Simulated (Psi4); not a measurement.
**C2H4BrCl (1-bromo-1-chloroethane) at TPSS/cc-pVDZ**

Aim: the energy change on altering one bond length of C2H4BrCl (1-bromo-1-chloroethane) at TPSS/cc-pVDZ, from 2 runs. 

The results are computed with Psi4 1.11.

### Step 1. The structure to begin with

The species is C2H4BrCl (8 atoms), meant as a singlet with charge 0. SMILES: `CC(Cl)Br`. Geometry: relaxed at PBE0-D4/def2-TZVP.

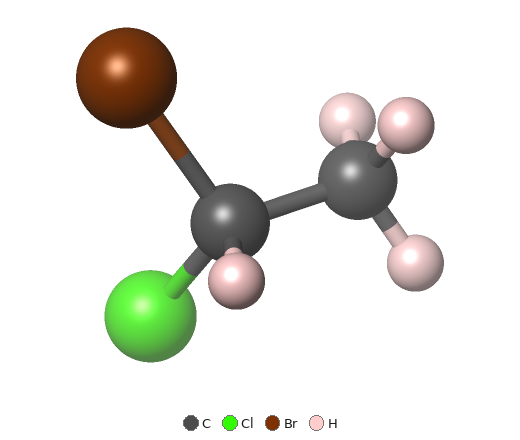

Viewed from a chosen angle; carbon dark grey, chlorine green, bromine brown, hydrogen pink.

### Step 2. Energy and forces at TPSS/cc-pVDZ

The input, c2h4brcl.inp:

```
memory 1.6 GB

molecule m {
  C      0.165300     0.812500     0.022800
  C     -0.091600    -0.665200     0.116100
  Cl     1.308100    -1.595600    -0.439400
  Br    -1.682700    -1.150500    -0.897800
  H      0.352400     1.105700    -1.010200
  H     -0.699500     1.363100     0.396600
  H      1.039500     1.067300     0.626000
  H     -0.299600    -0.994300     1.130100
  symmetry c1
}

set {
  reference            rks
  puream               true
  e_convergence        1e-09
  d_convergence        1e-08
  scf_type             pk
  dft_radial_points    99
  dft_spherical_points 590
}

gradient("tpss/cc-pVDZ")
```

Run with:

```console
$ psi4 -n 1 c2h4brcl.inp c2h4brcl.out
```

c2h4brcl.out:

```text
[...]
  Running in c1 symmetry.
[...]
  Nuclear repulsion =  318.354949500093767
[...]
  Multiplicity = 1
[...]
  Nalpha       = 34
  Nbeta        = 34
[...]
    Number of basis functions: 93
[...]
   @RKS iter   1: -3112.55109234266229   -1.19448e+00   9.40433e-03 DIIS/ADIIS
[...]
   @RKS iter  12: -3112.90055397202605   -6.82121e-12   7.19290e-09 DIIS
[...]
    Orbital Energies [Eh]
    ---------------------
    Doubly Occupied:
       1A   -481.745507     2A   -101.005736     3A    -61.967219
       4A    -55.803298     5A    -55.799307     6A    -55.799222
       7A    -10.113649     8A    -10.023881     9A     -9.245293
      10A     -8.489244    11A     -7.026103    12A     -7.014435
      13A     -7.013999    14A     -6.335661    15A     -6.321431
      16A     -6.321121    17A     -2.497779    18A     -2.494264
      19A     -2.494028    20A     -2.483389    21A     -2.483388
      22A     -0.833126    23A     -0.734873    24A     -0.689319
      25A     -0.568118    26A     -0.449321    27A     -0.426667
      28A     -0.398646    29A     -0.358615    30A     -0.349682
      31A     -0.282106    32A     -0.276219    33A     -0.253135
      34A     -0.250636
[...]
  @RKS Final Energy: -3112.90055397202605
   => Energetics <=
    Nuclear Repulsion Energy =            318.3549495000937668
    One-Electron Energy =               -4956.3424714130333086
    Two-Electron Energy =                1656.9412185253922871
    DFT Exchange-Correlation Energy =    -131.8542505844784216
    Empirical Dispersion Energy =           0.0000000000000000
    VV10 Nonlocal Energy =                  0.0000000000000000
    Total Energy =                      -3112.9005539720260458
[...]
 Multipole Moments:
 ------------------------------------------------------------------------------------
     Multipole            Electronic (a.u.)      Nuclear  (a.u.)        Total (a.u.)
 ------------------------------------------------------------------------------------
 L = 1.  Multiply by 2.5417464519 to convert [e a0] to [Debye]
 Dipole X            :         -9.9058947            9.9704151            0.0645204
 Dipole Y            :         -7.3303993            7.9326166            0.6022173
 Dipole Z            :         -5.2480460            5.7524128            0.5043667
 Magnitude           :                                                    0.7881715
[...]
  -Total Gradient:
     Atom            X                  Y                   Z
    ------   -----------------  -----------------  -----------------
       1       -0.000318772218    -0.002603931424     0.000539149610
       2        0.002534951858    -0.003778433717    -0.003942028874
       3       -0.013478034678     0.008801322399     0.004548045093
       4        0.011094992011     0.003133205057     0.006217903600
       5       -0.001431976392    -0.002404098479     0.007740102670
       6        0.006386906828    -0.004075080781    -0.002931929462
       7       -0.006491700380    -0.001931830776    -0.004674914814
       8        0.001704109718     0.002869480747    -0.007486127432
[...]
```

Wall time 68 s (1 thread of AMD EPYC 9R45 (Zen 5), shared host); peak memory 1.1 GiB.

### Step 3. The distorted shape: a single-point energy at TPSS/cc-pVDZ

The input, job.dat:

```
memory 1.6 GB

molecule {
  0 1
  C      0.473583     2.585759    -0.089161
  C     -0.091600    -0.665200     0.116100
  Cl     1.308100    -1.595600    -0.439400
  Br    -1.682700    -1.150500    -0.897800
  H      0.660683     2.878959    -1.122161
  H     -0.391217     3.136359     0.284639
  H      1.347783     2.840559     0.514039
  H     -0.299600    -0.994300     1.130100
  units angstrom
  symmetry c1
  no_reorient
  no_com
}

set reference rks
set puream true
set e_convergence 1e-09
set d_convergence 1e-08
set scf_type pk
set dft_radial_points 99
set dft_spherical_points 590

e_tot, wfn = energy("tpss/cc-pVDZ", return_wfn=True)
```

Run with:

```console
$ psi4 -n 1 job.dat job.out
```

job.out:

```text
[...]
  Running in c1 symmetry.
[...]
  Nuclear repulsion =  279.062271350198216
[...]
  Multiplicity = 1
[...]
  Nalpha       = 34
  Nbeta        = 34
[...]
    Number of basis functions: 93
[...]
   @RKS iter   1: -3112.00863131968572   -1.17181e+00   1.10404e-02 DIIS/ADIIS
[...]
   @RKS iter  18: -3112.72699460193780   -5.00222e-12   4.41408e-09 DIIS
[...]
    Orbital Energies [Eh]
    ---------------------
    Doubly Occupied:
       1A   -481.759796     2A   -101.022732     3A    -61.981140
       4A    -55.817107     5A    -55.813571     6A    -55.813058
       7A    -10.121266     8A    -10.038496     9A     -9.261107
      10A     -8.502849    11A     -7.041477    12A     -7.031183
      13A     -7.029724    14A     -6.348667    15A     -6.336036
      16A     -6.334347    17A     -2.510926    18A     -2.508059
      19A     -2.506863    20A     -2.497408    21A     -2.497366
      22A     -0.821785    23A     -0.735593    24A     -0.635616
      25A     -0.582853    26A     -0.418707    27A     -0.389709
      28A     -0.368906    29A     -0.368413    30A     -0.340059
      31A     -0.286187    32A     -0.273072    33A     -0.259971
      34A     -0.202276
[...]
  @RKS Final Energy: -3112.72699460193780
   => Energetics <=
    Nuclear Repulsion Energy =            279.0622713501982162
    One-Electron Energy =               -4877.3416462831437457
    Two-Electron Energy =                1617.1814941769084726
    DFT Exchange-Correlation Energy =    -131.6291138459005765
    Empirical Dispersion Energy =           0.0000000000000000
    VV10 Nonlocal Energy =                  0.0000000000000000
    Total Energy =                      -3112.7269946019378040
[...]
 Multipole Moments:
 ------------------------------------------------------------------------------------
     Multipole            Electronic (a.u.)      Nuclear  (a.u.)        Total (a.u.)
 ------------------------------------------------------------------------------------
 L = 1.  Multiply by 2.5417464519 to convert [e a0] to [Debye]
 Dipole X            :         62.4699294          -62.4502574            0.0196720
 Dipole Y            :         91.1078602          -90.7215353            0.3863249
 Dipole Z            :         71.9933966          -71.6670110            0.3263856
 Magnitude           :                                                    0.5061240
[...]
```

It took 41 s on 1 thread of AMD EPYC 9R45 (Zen 5), shared host; peak memory 1.1 GiB.

### Step 4. Results

Level: TPSS/cc-pVDZ.

| quantity | value |
| --- | --- |
| first shape: total energy | -3112.90055 Eh |
| first shape: dipole moment | 2.00 D |
| first shape: HOMO energy | -6.82 eV |
| first shape: LUMO energy | -1.25 eV |
| first shape: HOMO–LUMO gap | 5.57 eV |
| first shape: largest force on an atom | 0.860 eV/Å |
| distorted shape: total energy | -3112.72699 Eh |
| distorted shape: dipole moment | 1.29 D |
| distorted shape: HOMO energy | -5.50 eV |
| distorted shape: LUMO energy | -4.53 eV |
| distorted shape: HOMO–LUMO gap | 0.98 eV |
| energy change with the C1–C2 bond stretched from 1.503 to 3.306 Å | 4.723 eV |

**Reading.** One bond (distorted shape) is far stretched, which a spin-restricted single reference describes badly; a broken-symmetry solution may lie lower. With the C1–C2 bond stretched from 1.503 to 3.306 Å the energy rises by 4.72 eV (456 kJ/mol). The first shape isn't relaxed at this level, so the change isn't measured from a minimum. A restricted reference can't describe the breaking bond well at this length. The largest force (first shape) is 0.86 eV/Å: the shape isn't a stationary point for this species at this level.
